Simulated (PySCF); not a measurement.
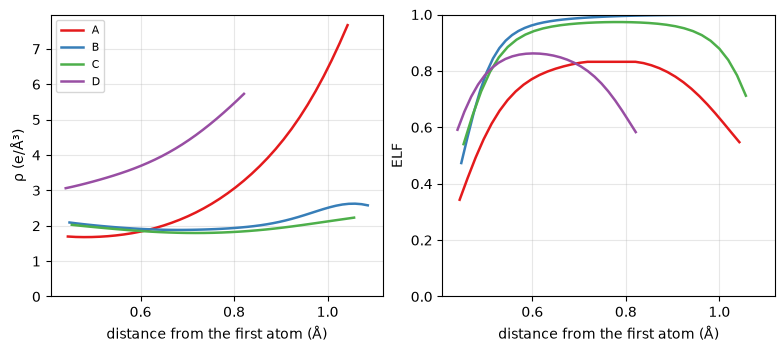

C₃H₄F₂O (SMILES C[C@H](F)C(=O)F). Electron density and ELF along straight lines between neighbouring atoms. The curves leave out the atomic cores.

Geometry: GFN2-xTB.

Level of theory: wB97X-D/def2-SVPD, SCF density, gas phase in PySCF.

```xyz
10

C    -1.0989   -0.0340    0.3639
C     0.0930   -0.2108   -0.5739
F     0.2091   -1.5273   -0.9418
C     1.3703    0.2202    0.1055
O     2.2894   -0.4013    0.4866
F     1.3405    1.5770    0.2748
H    -2.0045   -0.3598   -0.1408
H    -1.1973    1.0103    0.6457
H    -0.9575   -0.6391    1.2564
H    -0.0354    0.3694   -1.4990
```

Question: Which curve belongs to which contact (C–C, C–F, C–H and C–O)? The first atom named is at distance zero.

Answer: Curve A: C–F (1.37 Å): the density is about 2.2 e/Å³ at the midpoint, with its minimum of 1.7 e/Å³ about 0.5 Å from C; the ELF peaks at about 0.85 between the atoms, as expected for a shared but strongly polarised pair. Curve B: C–H (1.09 Å): ρ at the midpoint is about 2 e/Å³; the ELF climbs to about 1 towards the hydrogen, as it does in any bond to H; an ordinary covalent bond to hydrogen. Curve C: C–C (1.51 Å): ρ is about 1.8 e/Å³ halfway; the ELF peaks at about 1 between the atoms, as expected for a covalent bond. Curve D: C–O (1.17 Å): ρ is about 3.6 e/Å³ halfway; the ELF peaks at about 0.85 between the atoms: a multiple bond.

Time and hardware: the TDDFT wB97X-D/def2-SVPD run behind this (10 atoms in its input) took 58 s on one thread (processor not recorded).
